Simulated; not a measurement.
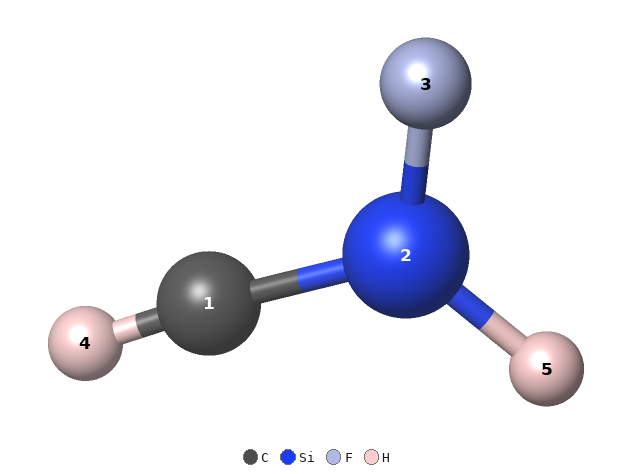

The atoms are numbered. State: charge +1, singlet. The computed structure is the end point of a PBE0-D4/def2-TZVP optimisation. No frequency run is at hand to confirm it as a minimum.

Give the bond lengths.

```json
{"bond": "C1–Si2", "length (Å)": "1.726"}
{"bond": "C1–H4", "length (Å)": "1.084"}
{"bond": "Si2–F3", "length (Å)": "1.546"}
{"bond": "Si2–H5", "length (Å)": "1.464"}
```

The PBE0-D4/def2-TZVP run behind this (5 atoms in its input) took 28 s (wall time) on 2 threads of Arm Neoverse V2. The host was shared with other jobs. The program was a development build.
